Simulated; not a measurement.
# Cs2NbSi6: from a guess to a relaxed structure

Where does this trial cell of Cs2NbSi6 go when cell and atoms are let free?

Method: DFT PBE, scalar-relativistic, plane waves, PAW.

### Step 1. Starting point

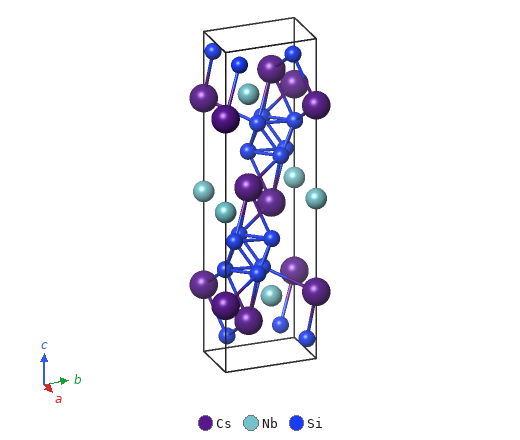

The starting structure, seen slightly off an axis (caesium purple, niobium teal, silicon blue). The cell drawn here is the conventional one.

Structure file:

```
CELL_PARAMETERS angstrom
3.57084 2.06162 6.48582
-3.57084 2.06162 6.48582
0.00000 -4.12325 6.48582
ATOMIC_POSITIONS crystal
Cs 0.79170 0.79170 0.79170
Cs 0.20830 0.20830 0.20830
Nb 0.50000 0.50000 0.50000
Si 0.16659 0.78471 0.89936
Si 0.78471 0.89936 0.16659
Si 0.89936 0.16659 0.78471
Si 0.83341 0.21529 0.10064
Si 0.21529 0.10064 0.83341
Si 0.10064 0.83341 0.21529
```

The cell is invented: 5-, 6-connected net, elements by coordination, guests in its cages (R-3, No. 148). The dimensions are guesses.

### Step 2. The guess as it stands, on a coarse mesh

input.yaml

```yaml
crystal:
  lattice:
    - [3.57083594, 2.06162309, 6.48582246]
    - [-3.57083594, 2.06162309, 6.48582246]
    - [0.0, -4.12324618, 6.48582246]
  atoms:
    - { symbol: Cs, position: [0.7917, 0.7917, 0.7917] }
    - { symbol: Cs, position: [0.2083, 0.2083, 0.2083] }
    - { symbol: Nb, position: [0.5, 0.5, 0.5] }
    - { symbol: Si, position: [0.16658998, 0.78471, 0.89936] }
    - { symbol: Si, position: [0.78471, 0.89936, 0.16658998] }
    - { symbol: Si, position: [0.89936, 0.16658998, 0.78471] }
    - { symbol: Si, position: [0.83341002, 0.21529, 0.10064] }
    - { symbol: Si, position: [0.21529, 0.10064, 0.83341002] }
    - { symbol: Si, position: [0.10064, 0.83341002, 0.21529] }
basis:
  ecutwfc: 420
kpoints:
  mp_grid: { grid: [3, 3, 3] }
hamiltonian:
  xc: pbe
scf:
  occupations: { method: gaussian, width: 0.1 }
  lower_state_search: "off"
output:
  forces: true
  stress: true
  eigenvalues: true
```

Launch:

```sh
$ dft run input.yaml --threads 1 --pin off --max-ram 2560MiB --backend cpu --events-out ev --progress --plain --runs-dir out
```

Log, cut to the lines that bear on the results:

```text
Warning: RAYON_NUM_THREADS=1 ignored (pool sized by the plan → 1); use --threads N
[...]
Pseudopotentials: kind: paw
Pseudopotential: Cs, paw, valence charge 9, recommended cutoff 420 eV (normal), Cs.paw
Pseudopotential: Nb, paw, valence charge 13, recommended cutoff 420 eV (normal), Nb.paw
Pseudopotential: Si, paw, valence charge 4, recommended cutoff 420 eV (normal), Si.paw
Functional definition: PBE
[...]
Crystal: 9 atoms, lattice volume = 286.481 Å³
Basis set: ecut = 420 eV, 5565 PW (Γ), exchange–correlation on 108×108×108 points (8 copies of the dense FFT grid, shifted against one another)
Bands: 37, of which v1, the nominal top of the filled ones, is band 28 counted from 1 (27 counted from 0)
[...]
Entropy (-TS):   -0.048315 eV (-5.368 meV/atom)
Fermi energy:    5.654281 eV
[...]
--- Forces (eV/Å), atoms counted from 1 ---
  atom   1  Cs    -0.00000000     0.00000000    -1.08920878
  atom   2  Cs     0.00000000    -0.00000000     1.08920878
  atom   3  Nb     0.00000000     0.00000000    -0.00000000
  atom   4  Si     1.21652117     0.98245814    -0.99984667
  atom   5  Si     0.24257312    -1.54476731    -0.99984667
  atom   6  Si    -1.45909430     0.56230917    -0.99984667
  atom   7  Si    -1.21652117    -0.98245814     0.99984667
  atom   8  Si    -0.24257312     1.54476731     0.99984667
[...]
--- Stress (GPa, compression-positive) ---
       -0.837875      -0.000000       0.000000
        0.000000      -0.837875       0.000000
        0.000000       0.000000       1.357167
  P = ⅓ Tr σ = -0.1062 GPa (-1.062 kbar)
--- Band table (eV; the first three rows and the last of 6) ---
[...]
```

Run time: 5 s. Hardware: 1 thread of Arm Neoverse V2, shared host; peak memory 0.52 GiB.

The probe gives pressure -0.1 GPa, largest force 1.86 eV/Å, gap on this mesh none (metal). A cheap, loose relaxation comes first.

[end of part 1 of 3]
